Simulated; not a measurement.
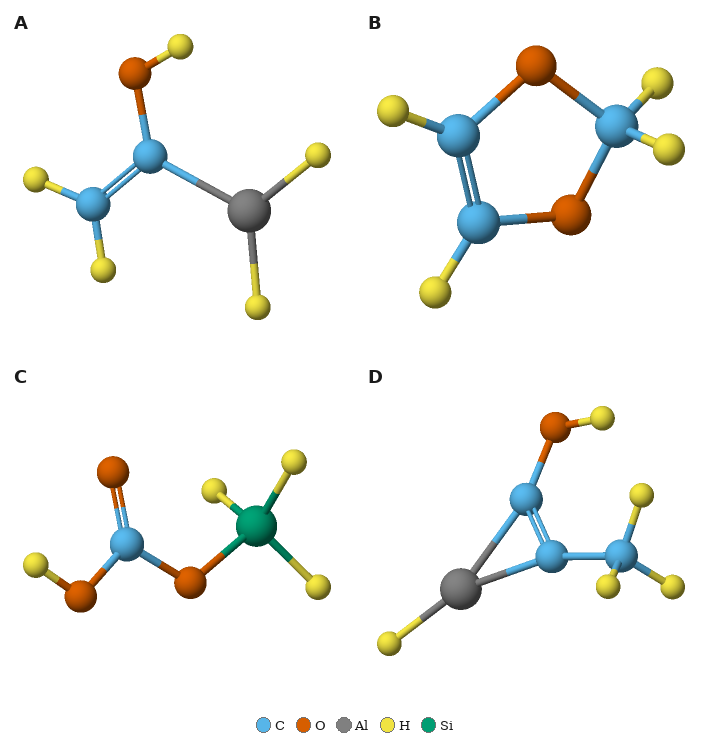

```sh
dft run in.yaml --threads 2 --pin off --events-out ev --progress --plain --max-ram 4352MiB
```

```yaml
crystal:
  periodic: [false, false, false]
  atoms:
    - {symbol: C, position_ang: [-0.311457, 1.267485, -0.665257]}
    - {symbol: C, position_ang: [0.321022, 0.132455, -0.340721]}
    - {symbol: O, position_ang: [1.474846, -0.178260, -1.009503]}
    - {symbol: Al, position_ang: [-0.481071, -0.960203, 1.061406]}
    - {symbol: H, position_ang: [0.060000, 1.940265, -1.434394]}
    - {symbol: H, position_ang: [-1.226355, 1.541265, -0.154519]}
    - {symbol: H, position_ang: [1.822439, -1.010455, -0.681936]}
    - {symbol: H, position_ang: [0.249458, -2.314614, 1.466728]}
    - {symbol: H, position_ang: [-1.820381, -0.464236, 1.741095]}
basis:
  gaussian: {orbitals: def2-TZVPP}
hamiltonian: {xc: {name: LC-wPBE}}
output: {orbitals: {seedname: orbitals}}
```

> Which picture belongs to the input above?

A. The file holds C2H5AlO, `C=[C](O)[AlH2]`.

Timing: 4 timed runs behind this (inputs of 9 to 10 atoms) needed 2.4 to 40 s of wall time each, on 2 threads of Arm Neoverse V1 or Arm Neoverse V2. Among them: LC-wPBE/def2-TZVPP single point, 2.4 s. The hosts were shared, so the times are rough. The program was a development build.
